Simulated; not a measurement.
A series of calculations on C$_{3}$H$_{8}$GeSe

Part 1: Relaxation

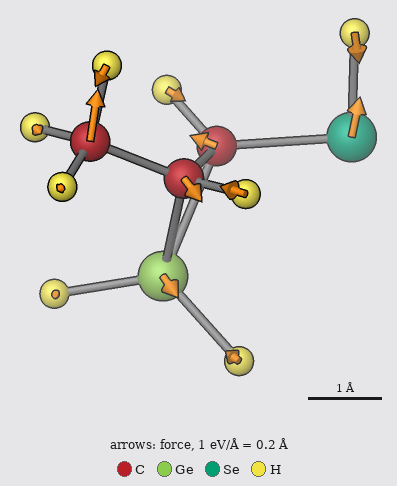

Starting geometry of C₃H₈GeSe with the computed forces as orange arrows. A ball-and-stick model, seen at a tilt.

The run was meant to prepare an end point of a later path (torsion) calculation, from a guessed geometry; whether the relaxed structure still is that end point isn't judged here.

All numbers below come from RHF/def2-SVP. Settings: no spin polarisation; force threshold 0.015 eV/Å; at most 40 steps.

### Is this structure relaxed? If not, where do the atoms go?

It isn't relaxed: the largest force vector, on a C atom, is 3.76 eV/Å. The final displacements follow the starting forces only in part (cosine between the two patterns 0.33). Over 9 accepted moves (11 points after the start) the energy falls by 23.8 kcal/mol. Largest force component: 3 eV/Å at the start, 0.0075 eV/Å at the end. The line search rejected the trial steps at points 5, 9 of the run, counted from 0. The largest move after the best rigid fit is that of an H atom, 0.48 Å. By element the largest moves are H 0.48 Å, C 0.19 Å, Se 0.19 Å, Ge 0.17 Å. Among the contacts that change: H–Se 1.596 → 1.460 Å, Ge–H 1.600 → 1.518 Å, C–H 1.159 → 1.094 Å, C–H 1.130 → 1.086 Å. Bond angles that change, for instance: C–Ge–H 106.4° → 120.1°, C–C–Ge 111.3° → 124.4°, C–Ge–H 109.2° → 119.7°.

Part 2: Relaxation

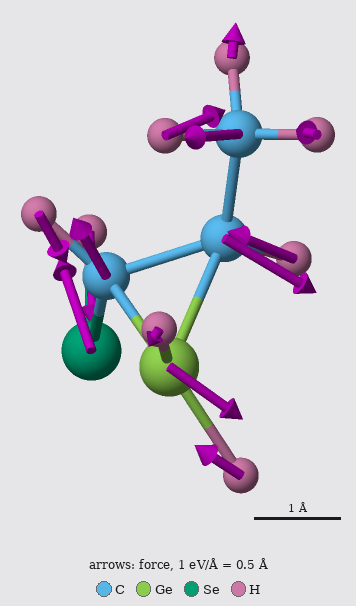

Starting geometry of C3H8GeSe with the computed forces as purple arrows. A ball-and-stick model, seen from a free direction.

The run was meant to prepare an end point of a later path (torsion) calculation, from a guessed geometry; whether the relaxed structure still is that end point isn't judged here.

All numbers below come from RHF/def2-SVP. (no spin polarisation; force threshold 0.015 eV/Å; at most 40 steps)

Is this structure relaxed? If not, where do the atoms go?

Answer. It isn't relaxed: the largest force vector, on the Se atom, is 2.98 eV/Å. The final displacements follow the starting forces only in part (cosine between the two patterns 0.31). The energy falls by 1.046 eV in 8 accepted moves (9 points after the start). Largest force component: 2.4 eV/Å at the start, 0.0076 eV/Å at the end. The line search rejected the trial step at point 5 of the run, counted from 0. An H atom moves most after the best rigid fit: 0.54 Å. By element the largest moves are H 0.54 Å, Se 0.19 Å, Ge 0.19 Å, C 0.15 Å. Near-neighbour distances that change, for instance: H–Se 1.596 → 1.460 Å, Ge–H 1.600 → 1.518 Å, C–H 1.159 → 1.092 Å, C–H 1.130 → 1.086 Å. Bond angles that change, for instance: C–Ge–H 106.4° → 120.1°, C–C–Ge 111.3° → 124.3°, C–Ge–H 109.2° → 119.7°. Cost: 57 s on 2 threads of Intel(R) Xeon(R) Platinum 8259CL CPU @ 2.50GHz (Skylake/Cascade Lake), on a shared host, peak memory 0.49 GiB.

Part 3: Path

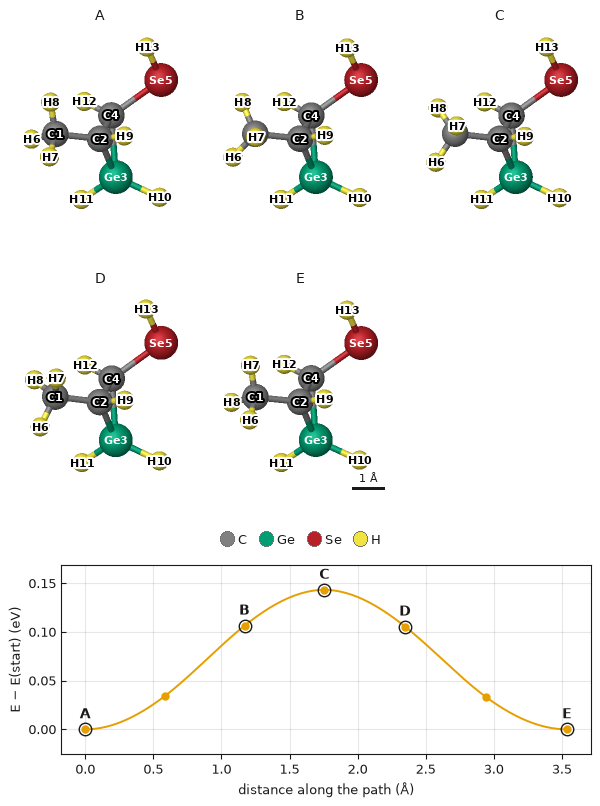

NEB run on C3H8GeSe. Images are numbered from 0 (start) to 6 (end). Frames A to E are images 0, 2, 3, 4, 6. A ball-and-stick model, seen at a tilt.

Computed with an electronic-structure code, RHF/def2-SVP.

Input
```yaml
crystal:
  periodic: [false, false, false]
  atoms:
    - { symbol: C, position_ang: [-1.574199, -0.457858, 0.484493] }
    - { symbol: C, position_ang: [-0.09516, -0.127285, 0.535574] }
    - { symbol: Ge, position_ang: [1.294154, -1.158748, -0.35327] }
    - { symbol: C, position_ang: [0.526728, 0.609265, -0.659447] }
    - { symbol: Se, position_ang: [1.573071, 2.204943, -0.386937] }
    - { symbol: H, position_ang: [-1.855394, -0.923162, -0.462254] }
    - { symbol: H, position_ang: [-1.847748, -1.146683, 1.285025] }
    - { symbol: H, position_ang: [-2.17823, 0.447569, 0.597806] }
    - { symbol: H, position_ang: [0.220768, 0.274478, 1.494008] }
    - { symbol: H, position_ang: [2.678685, -1.259583, 0.259947] }
    - { symbol: H, position_ang: [0.909159, -2.249802, -1.339526] }
    - { symbol: H, position_ang: [-0.123406, 0.68638, -1.525343] }
    - { symbol: H, position_ang: [0.491971, 3.065486, 0.084725] }
basis:
  gaussian: { orbitals: def2-SVP }
hamiltonian:
  xc: hf
neb:
  order_check: false
  images: 5
  f_tol: 0.05
  max_iterations: 60
  initial_path: idpp
  final_atoms:
    - { symbol: C, position_ang: [-1.56598754, -0.48975003, 0.47844483] }
    - { symbol: C, position_ang: [-0.08420698, -0.17122664, 0.52479505] }
    - { symbol: Ge, position_ang: [1.27581329, -1.13050473, -0.48239138] }
    - { symbol: C, position_ang: [0.51530041, 0.66205968, -0.61683636] }
    - { symbol: Se, position_ang: [1.58357357, 2.21894129, -0.22987639] }
    - { symbol: H, position_ang: [-1.82680097, -1.24273427, 1.22341314] }
    - { symbol: H, position_ang: [-2.1611404, 0.40564381, 0.68138328] }
    - { symbol: H, position_ang: [-1.87037911, -0.87142972, -0.49796217] }
    - { symbol: H, position_ang: [0.25449568, 0.14547335, 1.50720034] }
    - { symbol: H, position_ang: [2.67376657, -1.29067688, 0.08634794] }
    - { symbol: H, position_ang: [0.85819974, -2.13236859, -1.54691962] }
    - { symbol: H, position_ang: [-0.1547625, 0.81987123, -1.45624035] }
    - { symbol: H, position_ang: [0.52252725, 3.0417015, 0.34344269] }
```

Launched with:
```bash
dft run input.yaml --threads 2 --pin off --max-ram 3072MiB --backend cpu --events-out ev --progress --plain --runs-dir out
```

What happens along the path, and what is the barrier?

The two ends have the same energy, and the highest point, image 3, lies 0.143 eV above the start. The motion is a rotation about the C1–C2 bond by about 120°. No bond forms or breaks between the ends. The band is converged. At the top, the vibrational analysis gives one imaginary mode (239i cm⁻¹), as a transition state must have.

Cost: 2.9 min on 2 threads of Intel(R) Xeon(R) Platinum 8259CL CPU @ 2.50GHz (Skylake/Cascade Lake) (shared host), peak memory 0.5 GiB.
